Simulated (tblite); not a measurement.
# C2H5B2F3O2: the cost of one run

Computed with tblite 0.8.0 and PySCF 2.14.0, with density-fitted response routines of our own, on a single molecule in the gas phase. Atoms are numbered from 0 throughout.

### Step 1. The starting structure

14 atoms, charge 0, multiplicity 1; geometry from: force field or distance geometry start.

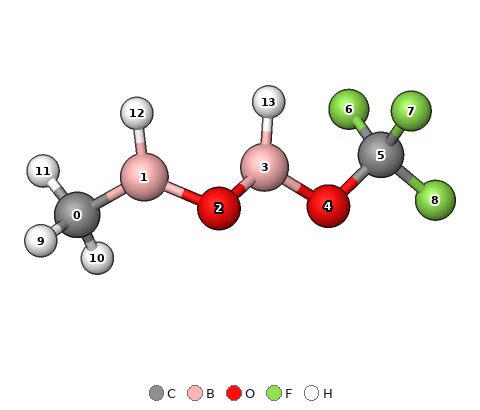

As it starts; carbon grey, boron pink, oxygen red, fluorine green, hydrogen white, atoms numbered.

### Step 2. Geometry optimisation with GFN2-xTB

The job: settings as JSON, then the geometry in Å.

```
{"job": {"kind": "relax", "xc": "GFN2-xTB", "basis": "xTB"}, "charge": 0, "multiplicity": 1}
C      2.778000     0.468200     0.283400
B      1.711300    -0.694300     0.434100
O      0.556100    -0.604800     1.306200
B     -0.601600    -0.258900     0.456100
O     -1.706000     0.446700     1.090400
C     -2.891800     0.267300     0.359500
F     -2.743300     0.743700    -0.951100
F     -3.299100    -1.044100     0.330300
F     -3.816800     1.062100     1.037600
H      3.678200     0.132800     0.853600
H      2.393600     1.436100     0.688400
H      3.084400     0.568100    -0.789700
H      1.704300    -1.517700    -0.415100
H     -0.848100    -1.005800    -0.425900
```

Run with:

```console
> OMP_NUM_THREADS=1 python probes_run.py task.json out
```

One launch serves the whole session: the jobs run in the order shown.

**Question.** How long does this first job take on 1 thread of Arm Neoverse N1, shared host?

About 1.6 s.
